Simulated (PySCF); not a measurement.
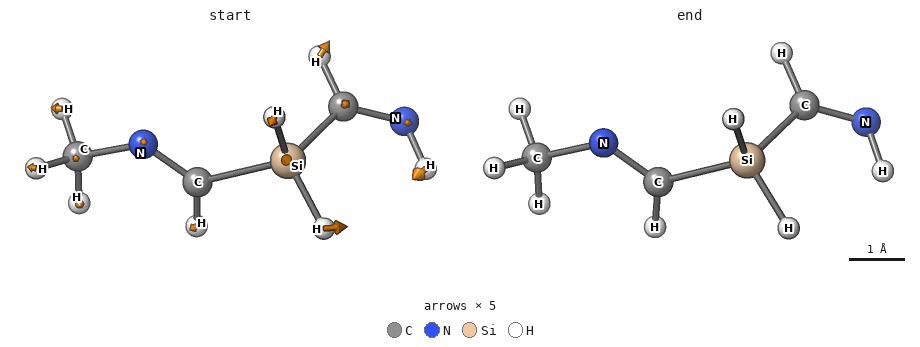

The structure of C$_{3}$H$_{8}$N$_{2}$Si before (left) and after (right) a relaxation, at one scale. The orange arrows give the displacements, magnified 5 times.

The picture is a ball-and-stick view, seen from a free direction.

The start comes from GFN2-xTB. Its atoms were then displaced at random by about 0.01 Å.

All numbers below come from PBE0-D3(BJ)/def2-SVP geometry optimisation, gas phase (PySCF 2.14.0, density-fitted response routines). 

Describe what moved and what it gained.

The atom that moves furthest after the best rigid fit is an H atom (0.098 Å). By element the largest moves are H 0.098 Å, Si 0.049 Å, C 0.040 Å, N 0.034 Å. Some distances before and after: H–Si 1.444 → 1.498 Å, C–Si 1.934 → 1.889 Å, C–H 1.067 → 1.102 Å, C–N 1.401 → 1.435 Å. Bond angles that change, for instance: C–N–H 114.9° → 110.7°, C–Si–H 109.8° → 106.6°, H–Si–H 114.0° → 110.9°. The energy falls by 0.177 eV in 4 geometry steps. Cost: 24 s on 1 thread of Arm Neoverse V2, with other jobs on the host.
